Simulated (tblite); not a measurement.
**C₂H₇BO₃Si₂: geometry relaxation**

System: C₂H₇BO₃Si₂, SMILES C#C[SiH2]O[SiH2]B(O)O.
Method: GFN2-xTB geometry optimisation, gas phase (tblite 0.8.0).

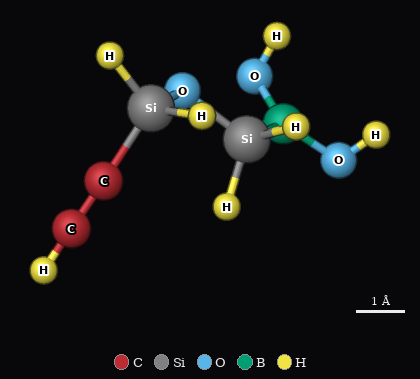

Fig. 1: The input geometry (ball-and-stick view, seen at a tilt).

### Input file
```
{"job": {"xc": "GFN2-xTB", "basis": "xTB", "kind": "relax"}, "charge": 0, "multiplicity": 1}
C      3.526600    -0.565700    -1.261400
C      2.787000    -0.617800    -0.310400
Si     1.702900    -0.713800     1.148700
O      0.068200    -0.969200     0.630900
Si    -0.534200     0.544000     0.114600
B     -2.356100     0.321300    -0.534600
O     -2.973300    -0.995500    -0.518600
O     -3.083800     1.476500    -1.041400
H      4.160400    -0.513600    -2.102500
H      1.814100     0.516400     1.954100
H      2.114900    -1.842300     1.982400
H      0.287200     1.062500    -0.994300
H     -0.548300     1.507300     1.232400
H     -3.412800    -1.055700     0.366600
H     -3.557500     1.853500    -0.252300
```

The first line tells a small driver script what to run in tblite; the rest is the geometry in Å.

Hardware: 1 CPU thread, shared host.

Launched with:
```bash
OMP_NUM_THREADS=1 python <driver script> task.json out
```

### The program's output
```
step      E/eV     max force
  0    -674.01269    2.942
  1    -674.36523    1.990
  2    -674.35537    6.327
  3    -674.59412    0.972
  4    -674.63988    0.627
  5    -674.70174    0.690
  6    -674.77586    0.937
  7    -674.83355    0.713
  8    -674.92903    0.918
  9    -675.01303    1.091
 10    -675.10604    0.907
 11    -675.19369    0.980
 12    -675.28636    0.967
 13    -675.37278    0.756
 14    -675.30287    2.859
 15    -675.47206    0.747
 16    -675.50037    0.498
 17    -675.55652    0.543
 18    -675.58713    0.616
 19    -675.65980    1.197
 20    -675.69222    1.155
 21    -675.73117    0.686
 22    -675.78168    1.349
 23    -675.84151    0.803
 24    -675.92600    0.631
 25    -675.98507    0.560
 26    -676.00764    0.372
 27    -676.02499    0.701
 28    -676.02931    0.742
 29    -676.04208    0.192
 30    -676.04763    0.230
 31    -676.05504    0.291
 32    -676.06175    0.281
 33    -676.06793    0.228
 34    -676.07158    0.140
 35    -676.07474    0.202
 36    -676.07956    0.255
 37    -676.08544    0.219
 38    -676.09071    0.228
 39    -676.09537    0.252
 40    -676.10070    0.254
 41    -676.10729    0.272
 42    -676.11432    0.289
 43    -676.11962    0.247
 44    -676.12326    0.273
 45    -676.12683    0.244
 46    -676.13365    0.290
 47    -676.14438    0.360
 48    -676.15524    0.276
 49    -676.16231    0.220
 50    -676.16735    0.213
 51    -676.17168    0.234
 52    -676.17503    0.368
 53    -676.18114    0.254
 54    -676.18597    0.173
 55    -676.19006    0.189
 56    -676.19227    0.175
 57    -676.19551    0.126
 58    -676.20019    0.137
 59    -676.20395    0.188
 60    -676.20739    0.186
 61    -676.20990    0.119
 62    -676.21191    0.146
 63    -676.21444    0.186
 64    -676.21779    0.216
 65    -676.22013    0.409
 66    -676.22250    0.286
 67    -676.22369    0.092
 68    -676.22428    0.073
 69    -676.22471    0.099
 70    -676.22535    0.086
 71    -676.22644    0.087
 72    -676.22697    0.068
 73    -676.22748    0.050
 74    -676.22781    0.042
 75    -676.22818    0.055
 76    -676.22854    0.059
 77    -676.22880    0.034
 78    -676.22880    0.034
 79    -676.22886    0.047
 80    -676.22893    0.060
 81    -676.22901    0.035
 82    -676.22911    0.048
 83    -676.22923    0.052
 84    -676.22929    0.023
 85    -676.22933    0.020
 86    -676.22939    0.042
 87    -676.22947    0.054
 88    -676.22954    0.037
 89    -676.22959    0.019
 90    -676.22965    0.027
 91    -676.22972    0.048
 92    -676.22980    0.047
 93    -676.22987    0.030
 94    -676.22994    0.024
 95    -676.23001    0.055
 96    -676.23010    0.069
 97    -676.23020    0.050
 98    -676.23028    0.028
 99    -676.23035    0.033
100    -676.23043    0.064
101    -676.23054    0.070
102    -676.23062    0.042
103    -676.23068    0.020
104    -676.23074    0.035
105    -676.23081    0.059
106    -676.23091    0.063
107    -676.23101    0.036
108    -676.23107    0.019
109    -676.23112    0.028
110    -676.23117    0.043
111    -676.23124    0.037
112    -676.23129    0.019
113    -676.23133    0.021
114    -676.23138    0.035
115    -676.23144    0.045
116    -676.23152    0.038
117    -676.23161    0.024
118    -676.23167    0.017
119    -676.23171    0.020
120    -676.23173    0.014
121    -676.23175    0.010
122    -676.23177    0.014
123    -676.23180    0.023
124    -676.23183    0.021
125    -676.23184    0.011
126    -676.23185    0.006
127    -676.23186    0.012
128    -676.23188    0.018
129    -676.23190    0.019
130    -676.23193    0.013
131    -676.23194    0.009
132    -676.23196    0.009
133    -676.23197    0.012
134    -676.23200    0.016
135    -676.23202    0.019
136    -676.23205    0.013
137    -676.23207    0.009
138    -676.23208    0.010
139    -676.23209    0.011
140    -676.23210    0.008
141    -676.23210    0.003
```

### Trajectory as extended XYZ (Å, eV, eV/Å), 7 of the 12 frames kept, from step=0 to step=141
```
15
Properties=species:S:1:pos:R:3:forces:R:3 step=0 energy=-674.01269
C     3.5266   -0.5657   -1.2614   -0.1970   0.0000   0.2050
C     2.7870   -0.6178   -0.3104    0.5980   0.1040  -0.8410
Si    1.7029   -0.7138    1.1487   -1.3660  -0.7250   0.5030
O     0.0682   -0.9692    0.6309    1.6290   2.4300   0.3140
Si   -0.5342    0.5440    0.1146   -0.3490  -1.2950  -0.3740
B    -2.3561    0.3213   -0.5346   -1.4520  -0.6280  -0.6950
O    -2.9733   -0.9955   -0.5186   -0.1610   2.1130   1.3990
O    -3.0838    1.4765   -1.0414    0.1470  -1.1350   2.2870
H     4.1604   -0.5136   -2.1025   -0.0350  -0.0150   0.0620
H     1.8141    0.5164    1.9541   -0.0550  -0.1330  -0.1820
H     2.1149   -1.8423    1.9824   -0.2840  -0.1090  -0.1100
H     0.2872    1.0625   -0.9943    0.2120   0.0830   0.3110
H    -0.5483    1.5073    1.2324    0.2860   0.0030   0.0230
H    -3.4128   -1.0557    0.3666    0.4830  -0.2890  -1.3930
H    -3.5575    1.8535   -0.2523    0.5430  -0.4060  -1.5080
15
Properties=species:S:1:pos:R:3:forces:R:3 step=25 energy=-675.98507
C     3.6186   -0.5844   -1.2816   -0.1060  -0.0490   0.1940
C     2.9867   -0.6764   -0.2586   -0.1200  -0.0700   0.0820
Si    1.8568   -0.7740    1.2359   -0.0040   0.0380  -0.1130
O     0.3194   -0.6242    0.6816    0.1020   0.0150   0.1530
Si   -0.5860    0.6239    0.1024   -0.0350  -0.0530   0.0640
B    -2.4922    0.3640   -0.3349   -0.1350   0.1220   0.2550
O    -3.4508   -0.5988   -0.2571    0.2020  -0.3060   0.2530
O    -2.9859    1.5653   -0.7102   -0.1020   0.1590  -0.1320
H     4.1847   -0.5130   -2.1722   -0.0740  -0.0020   0.1770
H     2.1425    0.4008    2.0998    0.0040  -0.3790  -0.1680
H     1.8536   -2.0931    1.9323    0.0040   0.4600  -0.3200
H     0.1846    1.1040   -1.0529    0.0230   0.0980  -0.0570
H    -0.4452    1.6894    1.1324   -0.0100  -0.1090  -0.1400
H    -3.2501   -1.4462    0.1415    0.1100   0.0510  -0.1640
H    -3.9411    1.5708   -0.8442    0.1430   0.0250  -0.0830
15
Properties=species:S:1:pos:R:3:forces:R:3 step=51 energy=-676.17168
C     3.5959   -0.6563   -1.2349   -0.0230  -0.0350   0.0370
C     2.8121   -0.7260   -0.3261   -0.0460  -0.0390   0.0570
Si    1.6907   -0.8369    1.1455   -0.0480   0.0520   0.1960
O     0.1661   -0.3614    0.8309   -0.0110   0.0150  -0.1920
Si   -0.6054    0.9276    0.1555    0.0410   0.1110   0.1130
B    -2.4818    0.4874   -0.2131    0.0110  -0.0330  -0.0350
O    -3.1070   -0.7185   -0.1259   -0.1010   0.1110  -0.0500
O    -3.2139    1.5038   -0.7161   -0.0650   0.0430  -0.0550
H     4.2810   -0.6056   -2.0301    0.0170   0.0270  -0.0740
H     2.2005    0.0867    2.1603    0.0750  -0.0610   0.0270
H     1.5153   -2.2246    1.5843   -0.0040   0.0600  -0.0650
H     0.1523    1.2294   -1.0694    0.0640   0.0420  -0.0610
H    -0.3123    2.0819    1.0375   -0.0580  -0.1270  -0.0700
H    -2.5921   -1.4467    0.2042    0.1250  -0.1700   0.1000
H    -4.1058    1.2672   -0.9884    0.0250   0.0050   0.0740
15
Properties=species:S:1:pos:R:3:forces:R:3 step=76 energy=-676.22854
C     3.5489   -0.7290   -1.1890    0.0140   0.0040  -0.0180
C     2.7765   -0.8002   -0.2707    0.0030  -0.0050   0.0370
Si    1.5751   -0.8787    1.1382    0.0030   0.0040  -0.0310
O     0.2011   -0.1253    0.7183   -0.0180  -0.0060   0.0000
Si   -0.5706    1.1580    0.0361   -0.0100   0.0250   0.0520
B    -2.4078    0.5104   -0.2571    0.0010   0.0110  -0.0130
O    -2.8153   -0.7683   -0.0180   -0.0170   0.0150  -0.0060
O    -3.3395    1.3678   -0.7288   -0.0180  -0.0160   0.0010
H     4.2256   -0.6647   -1.9930   -0.0040  -0.0100   0.0030
H     2.1513   -0.2224    2.3107   -0.0020   0.0170  -0.0010
H     1.1461   -2.2606    1.3680   -0.0070  -0.0120  -0.0030
H     0.2339    1.5191   -1.1408    0.0040   0.0210  -0.0380
H    -0.3739    2.2774    0.9755    0.0020  -0.0240  -0.0070
H    -2.1428   -1.3601    0.3152    0.0080  -0.0230   0.0130
H    -4.2131    0.9845   -0.8503    0.0420   0.0000   0.0100
15
Properties=species:S:1:pos:R:3:forces:R:3 step=89 energy=-676.22959
C     3.5521   -0.7318   -1.1865    0.0040  -0.0060  -0.0030
C     2.7863   -0.8008   -0.2622   -0.0060  -0.0050  -0.0030
Si    1.5713   -0.8786    1.1347    0.0120   0.0050  -0.0070
O     0.1977   -0.1284    0.7070    0.0090  -0.0060  -0.0100
Si   -0.5704    1.1639    0.0379    0.0060  -0.0060   0.0030
B    -2.4050    0.5116   -0.2546    0.0040   0.0000  -0.0090
O    -2.8140   -0.7673   -0.0180    0.0060   0.0040   0.0100
O    -3.3378    1.3657   -0.7289   -0.0060   0.0020   0.0050
H     4.2261   -0.6736   -1.9933    0.0010  -0.0020   0.0100
H     2.1420   -0.2112    2.3050   -0.0130  -0.0060  -0.0030
H     1.1403   -2.2619    1.3611    0.0050   0.0180   0.0010
H     0.2234    1.5372   -1.1458   -0.0080   0.0020   0.0070
H    -0.3643    2.2722    0.9853    0.0000   0.0020   0.0070
H    -2.1456   -1.3619    0.3196    0.0020  -0.0030   0.0010
H    -4.2065    0.9730   -0.8473   -0.0140   0.0020  -0.0090
15
Properties=species:S:1:pos:R:3:forces:R:3 step=115 energy=-676.23144
C     3.5956   -0.7703   -1.1794    0.0310   0.0020  -0.0330
C     2.8108   -0.8154   -0.2701   -0.0190   0.0010   0.0170
Si    1.5713   -0.8690    1.1058    0.0150   0.0020  -0.0110
O     0.1979   -0.1468    0.6317    0.0020   0.0150   0.0050
Si   -0.5851    1.1753    0.0425   -0.0250  -0.0020  -0.0060
B    -2.4182    0.5182   -0.2495   -0.0030  -0.0120  -0.0050
O    -2.8136   -0.7620    0.0022    0.0010  -0.0050   0.0070
O    -3.3587    1.3595   -0.7314    0.0140   0.0200   0.0040
H     4.2862   -0.7297   -1.9735   -0.0070  -0.0050   0.0170
H     2.1098   -0.1716    2.2734   -0.0020  -0.0020  -0.0030
H     1.1515   -2.2503    1.3560   -0.0080  -0.0020   0.0050
H     0.1851    1.6177   -1.1313    0.0110   0.0010   0.0050
H    -0.3771    2.2347    1.0448    0.0060   0.0030   0.0040
H    -2.1348   -1.3442    0.3417   -0.0080  -0.0020  -0.0050
H    -4.2252    0.9621   -0.8489   -0.0100  -0.0130   0.0000
15
Properties=species:S:1:pos:R:3:forces:R:3 step=141 energy=-676.23210
C     3.6280   -0.7983   -1.1753    0.0000   0.0000   0.0000
C     2.8217   -0.8255   -0.2839    0.0020   0.0010   0.0010
Si    1.5767   -0.8598    1.0876   -0.0010   0.0020  -0.0010
O     0.2079   -0.1276    0.6174   -0.0020   0.0000  -0.0010
Si   -0.6006    1.1879    0.0496    0.0020   0.0010   0.0010
B    -2.4281    0.5160   -0.2453    0.0010  -0.0020  -0.0020
O    -2.8219   -0.7657    0.0016   -0.0010  -0.0020   0.0000
O    -3.3713    1.3566   -0.7238    0.0020   0.0000   0.0000
H     4.3347   -0.7727   -1.9551   -0.0020  -0.0020  -0.0010
H     2.1241   -0.1628    2.2512   -0.0010  -0.0010   0.0020
H     1.1448   -2.2364    1.3464   -0.0010   0.0020   0.0000
H     0.1637    1.6586   -1.1171    0.0000   0.0000   0.0000
H    -0.4035    2.2352    1.0675   -0.0010   0.0000   0.0000
H    -2.1451   -1.3519    0.3376    0.0020   0.0010  -0.0020
H    -4.2355    0.9544   -0.8443   -0.0010   0.0000   0.0020
```

### Key numbers

| quantity | value |
| --- | --- |
| outcome | converged |
| total energy | −676.2321 eV |
| wall time | 1.1 s |
| peak memory | 0.2 GiB |

Hardware: one thread of Arm Neoverse V1. The machine was shared with other jobs.
